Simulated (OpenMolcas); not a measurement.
**quartet HS: a chain of runs**

Wanted: the energy (UHF/3-21G), then a single-point energy (CASSCF(3,3)/3-21G), then the energy (CASPT2(3,3)/3-21G), then a single-point energy (SC-NEVPT2(3,3)/3-21G), then a single-point energy (MRCI(3,3)/3-21G) of quartet HS. 

Program for the calculation: OpenMolcas 26.06.

### Step 1. The system as given

HS: 2 atoms, total charge 0, spin state quartet. SMILES of the parent species: `[SH]`. The coordinates come from a PBE0-D4/def2-TZVP relaxation. That shape belongs to the parent species and isn't relaxed for this state.

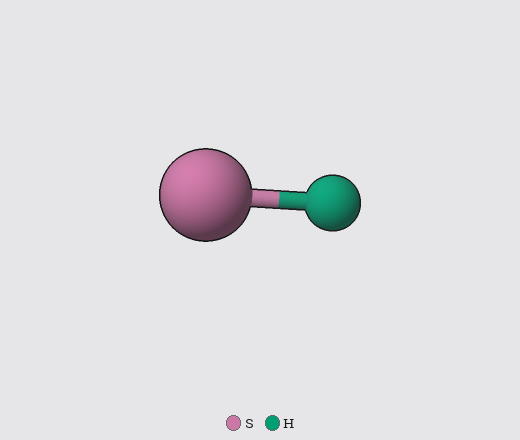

The structure, seen from a chosen angle (sulfur pink, hydrogen teal).

### Step 2. A single-point energy at UHF/3-21G (run 1)

The input, step1.input:

```
* HS Hartree-Fock
>>> EXPORT MOLCAS_PRINT=2

&GATEWAY
 BasLib = $CurrDir
 Coord
 2
 angstrom
 S        0.574560      -0.187810       0.295460
 H       -0.574560       0.187810      -0.295460
 Basis = 3-21G
 Group = NoSym

&SEWARD

&SCF
 UHF
 Spin = 4
 Scramble = 0.25
 PrOrbitals = 1 1
```

The basis set 3-21G is read from a file made from the Basis Set Exchange's data (not shown).

Started as:

```console
$ export MOLCAS_MEM=1860
$ pymolcas step1.input > step1.log
```

Standard output:

```text
--- Start Module: gateway ---
[...]
--- Stop Module: gateway /rc=_RC_ALL_IS_WELL_ ---
--- Start Module: seward ---
[...]
      Basis functions           15
--- Stop Module: seward /rc=_RC_ALL_IS_WELL_ ---
--- Start Module: scf ---
[...]
       Convergence after  13 Iterations
[...]
::    Total SCF energy                               -395.9063735347
[...]
      Total spin, S                                     1.5001332294
[...]
      Total electronic charge=   17.000000
      Total            charge=   -0.000000
[...]
      Dipole Moment (debye):
      Origin of the operator (angstrom)=    0.5394   -0.1763    0.2774
                   X=  9.1646E-01               Y= -2.9957E-01               Z=  4.7128E-01           Total=  1.0732E+00
      Quadrupole Moment (debye*angstrom):
[...]
--- Stop Module: scf /rc=_RC_ALL_IS_WELL_ ---
[...]
```

It took 1.7 s on 1 thread of Arm Neoverse V1, shared host; peak memory 0.37 GiB.

### Step 3. A single-point energy at CASSCF(3,3)/3-21G (run 2)

The input, step2.inp:

```
* HS CASSCF
>>> EXPORT MOLCAS_PRINT=2

&gateway
  baslib
  $CurrDir
  coord
  2
  angstrom
  S        0.574560      -0.187810       0.295460
  H       -0.574560       0.187810      -0.295460
  basis
  3-21G
  group
  NoSym

&seward

&rasscf
  fileorb
  $CurrDir/step1.UnaOrb
  spin
  4
  nactel
  3 0 0
  inactive
  7
  ras2
  3
  orblisting
  Nothing
```

The basis set 3-21G is read from a file made from the Basis Set Exchange's data (not shown).

Started as:

```console
$ export MOLCAS_MEM=1860
$ pymolcas step2.inp > step2.log
```

Standard output:

```text
--- Start Module: gateway ---
[...]
--- Stop Module: gateway /rc=_RC_ALL_IS_WELL_ ---
--- Start Module: seward ---
[...]
      Basis functions           15
--- Stop Module: seward /rc=_RC_ALL_IS_WELL_ ---
--- Start Module: rasscf ---
[...]
      Number of active orbitals                  3
[...]
      Spin quantum number                      1.5
[...]
      Active orbitals                            3
[...]
      Number of CSFs                             1
[...]
      Number of root(s) required                 1
[...]
      Convergence after  5 iterations
[...]
      printout of CI-coefficients larger than  0.05 for root  1
      energy=    -395.906086
      conf/sym  111     Coeff  Weight
             1  uuu   1.00000 1.00000
      Natural orbitals and occupation numbers for root  1
      sym 1:   1.000000   1.000000   1.000000
      ************************************************************************************************************************
      *                                                    Final results                                                     *
[...]
::    RASSCF root number  1 Total energy:   -395.90608574
[...]
      Total electronic charge=   17.000000
      Total            charge=   -0.000000
[...]
      Dipole Moment (debye):
      Origin of the operator (angstrom)=    0.5394   -0.1763    0.2774
                   X=  9.2536E-01               Y= -3.0253E-01               Z=  4.7585E-01           Total=  1.0836E+00
      Quadrupole Moment (debye*angstrom):
[...]
--- Stop Module: rasscf /rc=_RC_ALL_IS_WELL_ ---
[...]
```

Run time: 1.6 s. Hardware: 1 thread of Arm Neoverse V1, shared host; peak memory 0.37 GiB.

### Step 4. The energy at CASPT2(3,3)/3-21G (run 3)

The input, step3.input:

```
&gateway
  baslib = $CurrDir
  coord
  2
  angstrom
  S        0.574560      -0.187810       0.295460
  H       -0.574560       0.187810      -0.295460
  basis = 3-21G
  group = NoSym

&seward

&rasscf
  fileorb = $CurrDir/step2.RasOrb
  spin = 4
  nactel = 3 0 0
  inactive = 7
  ras2 = 3
  orblisting = Nothing

&caspt2
  imaginary = 0.1
  frozen = 5
```

The basis set 3-21G is read from a file made from the Basis Set Exchange's data (not shown).

Started as:

```console
$ export MOLCAS_MEM=1860
$ pymolcas step3.input > step3.log
```

Standard output:

```text
--- Start Module: gateway ---
[...]
--- Stop Module: gateway /rc=_RC_ALL_IS_WELL_ ---
[...]
      Basis functions           15
[...]
--- Start Module: rasscf ---
[...]
      Number of active orbitals                  3
[...]
      Spin quantum number                      1.5
[...]
      Active orbitals                            3
[...]
      Number of CSFs                             1
[...]
      Number of root(s) required                 1
[...]
      Convergence after  4 iterations
[...]
      printout of CI-coefficients larger than  0.05 for root  1
      energy=    -395.906086
      conf/sym  111     Coeff  Weight
             1  uuu   1.00000 1.00000
      Natural orbitals and occupation numbers for root  1
      sym 1:   1.000000   1.000000   1.000000
      ************************************************************************************************************************
      *                                                    Final results                                                     *
[...]
::    RASSCF root number  1 Total energy:   -395.90608574
[...]
      Total electronic charge=   17.000000
      Total            charge=   -0.000000
[...]
      Dipole Moment (debye):
      Origin of the operator (angstrom)=    0.5394   -0.1763    0.2774
                   X=  9.2534E-01               Y= -3.0249E-01               Z=  4.7584E-01           Total=  1.0836E+00
      Quadrupole Moment (debye*angstrom):
[...]
--- Stop Module: rasscf /rc=_RC_ALL_IS_WELL_ ---
--- Start Module: caspt2 ---
[...]
 ###    WARNING: User changed nr of frozen orbitals.                         ###
 ###############################################################################
[...]
      E2 (Variational):          -0.0260989295
      Total energy:            -395.9321846690
[...]
      Reference weight:           0.98956
[...]
::    CASPT2 Root  1     Total energy:   -395.93218467
[...]
--- Stop Module: caspt2 /rc=_RC_ALL_IS_WELL_ ---
[...]
```

Wall time 1.7 s (1 thread of Arm Neoverse V1, shared host); peak memory 0.37 GiB.

### Step 5. The energy at SC-NEVPT2(3,3)/3-21G (run 4)

The input, step4.inp:

```
&GATEWAY
BasLib=$CurrDir
Coord
2
angstrom
S        0.574560      -0.187810       0.295460
H       -0.574560       0.187810      -0.295460
Basis=3-21G
Group=NoSym
&SEWARD
&RASSCF
FileOrb=$CurrDir/step2.RasOrb
Spin=4
Nactel=3 0 0
Inactive=7
Ras2=3
OrbListing=Nothing
&CASPT2
SC-NEVPT2
Frozen=5
```

The basis set 3-21G is read from a file made from the Basis Set Exchange's data (not shown).

Started as:

```console
$ export MOLCAS_MEM=1860
$ pymolcas step4.inp > step4.log
```

Standard output:

```text
--- Start Module: gateway ---

                                              &GATEWAY

                       available to each process: 1.9 GB of memory, 1 thread

 Basis Set     1 Label: S.3-21G
 Basis set is read from library:.
 basistype.tbl is not found

 Basis Set     2 Label: H.3-21G
 Basis set is read from library:.
 basistype.tbl is not found

++    Symmetry information:
      ---------------------

                    Character Table for C1

                             E
                    a        1  x, y, xy, Rz, z, xz, Ry, yz, Rx, I
--

++    Basis set information:
      ----------------------

      Basis set label: S.3-21G.........

      Electronic valence basis set:
      ------------------
      Associated Effective Charge  16.000000 au
      Associated Actual Charge     16.000000 au
      Nuclear Model: Point charge

      Shell  nPrim  nBasis  Cartesian Spherical Contaminant
         s       9       4        X
         p       6       3        X

      Basis set label: H.3-21G.........

[... 71 lines left out ...]
      Nuclear repulsion energy =    6.29203944
[... 76 lines left out ...]
      Convergence after  4 iterations
[... 10 lines left out ...]
      printout of CI-coefficients larger than  0.05 for root  1
[... 1 line left out ...]
      conf/sym  111     Coeff  Weight
[... 6 lines left out ...]
      *                                                    Final results                                                     *
[... 6 lines left out ...]
      RASSCF energy for state  1                   -395.90608574
[... 12 lines left out ...]
::    RASSCF root number  1 Total energy:   -395.90608574
[... 29 lines left out ...]
      Dipole Moment (debye):
[... 28 lines left out ...]
      Spin density orbitals for root   1 are written to the SPDORB.1 file
[... 56 lines left out ...]
      Imaginary shift                            0.00
[... 11 lines left out ...]
++ NEVPT2 computation for group   1

********************************************************************************
 Multi-State initialization phase begins for group   1
--------------------------------------------------------------------------------
********************************************************************************
 Compute H0 matrices for state    1
--------------------------------------------------------------------------------
--------------------------------------------------------------------------------
 H0 matrices have been computed.

********************************************************************************
  NEVPT2 EQUATION SOLUTION
--------------------------------------------------------------------------------
 ###############################################################################
 ###    Location: AixRd                                                      ###
 ###    File: LUCIEX                                                         ###
 ###    Premature abort while reading buffer from disk                       ###
 ###    End of file reached                                                  ###
 ###############################################################################

--- Stop Module: caspt2 /rc=-6 ---

.########################.
.# Non-zero return code #.
.########################.

    Timing: Wall=1.48 User=1.14 System=0.33
```

Run time: 1.7 s. Hardware: 1 thread of Arm Neoverse V1, shared host; peak memory 0.37 GiB.

The run ended with an error.

### Step 6. The energy at MRCI(3,3)/3-21G (run 5)

The input, step5.inp:

```
* HS MRCI
>>> EXPORT MOLCAS_PRINT=2

&GATEWAY
 BasLib=$CurrDir
 Coord
 2
 angstrom
 S        0.574560      -0.187810       0.295460
 H       -0.574560       0.187810      -0.295460
 Basis=3-21G
 Group=NoSym

&SEWARD

&RASSCF
 FileOrb=$CurrDir/step2.RasOrb
 Spin=4
 Nactel=3 0 0
 Inactive=7
 Ras2=3
 OrbListing=Nothing

&MOTRA
 LumOrb
 Frozen=5

&GUGA
 Electrons=7
 Spin=4
 Inactive=2
 Active=3
 CIAll=1

&MRCI
 SDCI
```

The basis set 3-21G is read from a file made from the Basis Set Exchange's data (not shown).

Started as:

```console
$ export MOLCAS_MEM=1860
$ pymolcas step5.inp > step5.log
```

Standard output:

```text
--- Start Module: gateway ---
[...]
--- Stop Module: gateway /rc=_RC_ALL_IS_WELL_ ---
[...]
      Basis functions           15
[...]
      Number of active orbitals                  3
[...]
      Spin quantum number                      1.5
[...]
      Active orbitals                            3
[...]
      Number of CSFs                             1
[...]
      Number of root(s) required                 1
[...]
      Convergence after  4 iterations
[...]
      printout of CI-coefficients larger than  0.05 for root  1
      energy=    -395.906086
      conf/sym  111     Coeff  Weight
             1  uuu   1.00000 1.00000
      Natural orbitals and occupation numbers for root  1
      sym 1:   1.000000   1.000000   1.000000
      ************************************************************************************************************************
      *                                                    Final results                                                     *
[...]
::    RASSCF root number  1 Total energy:   -395.90608574
[...]
      Dipole Moment (debye):
      Origin of the operator (angstrom)=    0.5394   -0.1763    0.2774
                   X=  9.2534E-01               Y= -3.0249E-01               Z=  4.7584E-01           Total=  1.0836E+00
      Quadrupole Moment (debye*angstrom):
[...]
      *** WARNING: Default frozen orbitals is overwritten by user input.
      *** Default values:   5
[...]
--- Start Module: guga ---
[...]
--- Stop Module: guga /rc=_RC_ALL_IS_WELL_ ---
--- Start Module: mrci ---
[...]
       (But an ACPF correction will be computed)
       USE THE DEFAULT ACPF G-VALUE GFAC=  0.28571428571428570
[...]
                      CI ENERGY:  -395.93873663
[...]
                ACPF CORRECTION:    -0.00040518
[...]
      Total electronic charge=   17.000000
      Total            charge=   -0.000000
[...]
     ACPF CORRECTION:     -0.00040518
[...]
  CI State   1     Total energy:   -395.93873663     QDav:     -0.00057008     QACPF:     -0.00040518
[...]
--- Stop Module: mrci /rc=_RC_ALL_IS_WELL_ ---
[...]
```

Wall time 1.8 s (1 thread of Arm Neoverse V1, shared host); peak memory 0.37 GiB.

### Step 7. Results

| quantity | value |
| --- | --- |
| run 1, UHF/3-21G: total energy | -395.90637 Eh |
| run 1, UHF/3-21G: dipole moment | 1.07 D |
| run 1, UHF/3-21G: HOMO energy (highest over α and β) | -4.12 eV |
| run 1, UHF/3-21G: LUMO energy (lowest over α and β) | -0.40 eV |
| run 1, UHF/3-21G: ⟨S²⟩ | 3.751 |
| run 2, CASSCF(3,3)/3-21G: total energy | -395.90609 Eh |
| run 2, CASSCF(3,3)/3-21G: dipole moment (CASSCF density) | 1.08 D |
| run 3, CASPT2(3,3)/3-21G: total energy | -395.93218 Eh |
| run 3, CASPT2(3,3)/3-21G: dipole moment (CASSCF density) | 1.08 D |
| run 5, MRCI(3,3)/3-21G: total energy | -395.93874 Eh |
| run 5, MRCI(3,3)/3-21G: dipole moment (CASSCF density) | 1.08 D |
| run 4, SC-NEVPT2(3,3)/3-21G | no result (crashed) |

1 of the 5 runs did not end normally.
